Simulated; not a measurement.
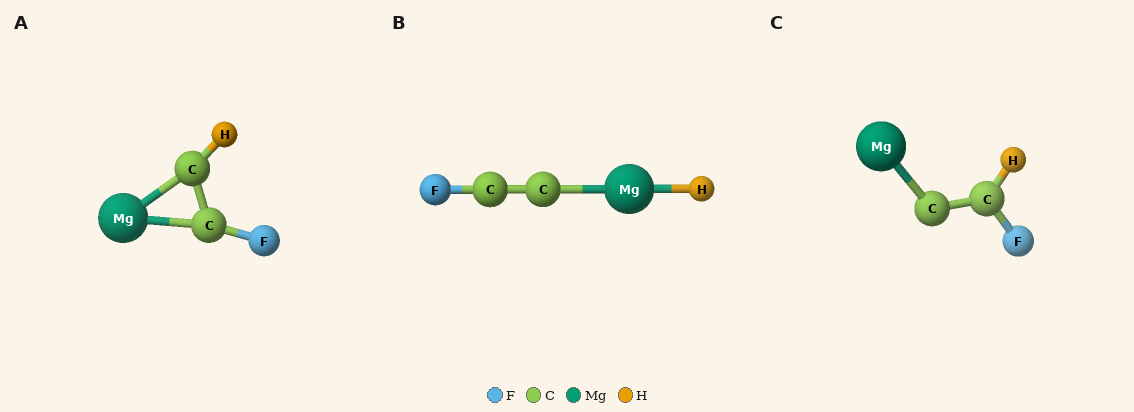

3 stationary structures of one formula. Geometries: PBE-D4/def2-SVP. Electronic energies: PBE-D4/def2-SVP, without zero-point energy. No frequency run is at hand to confirm each as a minimum.

Question: Which structure is the most stable?

Answer: B is lowest (C∞v); A lies 18.0 kcal/mol above it (Cs), C lies 22.8 kcal/mol above it (Cs).

Timing: 3 timed runs behind this (inputs of 5 atoms) took 8 to 19 s of wall time each, on 2 threads of Arm Neoverse V1. The hosts were shared with other jobs. The program was a development build.
